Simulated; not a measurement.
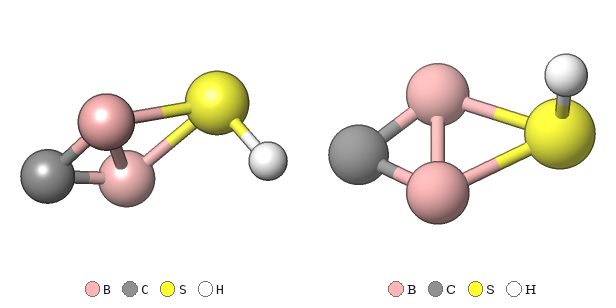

The same structure drawn twice, from different directions.

Charge +1, singlet. Computed geometry: PBE-D4/def2-SVP optimisation. No frequency run is at hand to confirm it as a minimum.

Which formula does it have?

CHB₂S⁺, 5 atoms: 1 carbon, 1 hydrogen, 2 boron and 1 sulfur.

Give the symmetry (Schoenflies symbol).

Cs.

How many atoms are distinct by symmetry?

4: 2 B, 1 C, 1 S, 1 H.

How many bonds of each kind are drawn?

2 C–B, 2 B–S, 1 S–H, 1 B–B. Sticks follow a distance rule.

The calculation behind this (5 atoms in its input) took 5.5 s of wall time on 2 threads of Arm Neoverse V2. The host was shared with other jobs. The program was a development build.
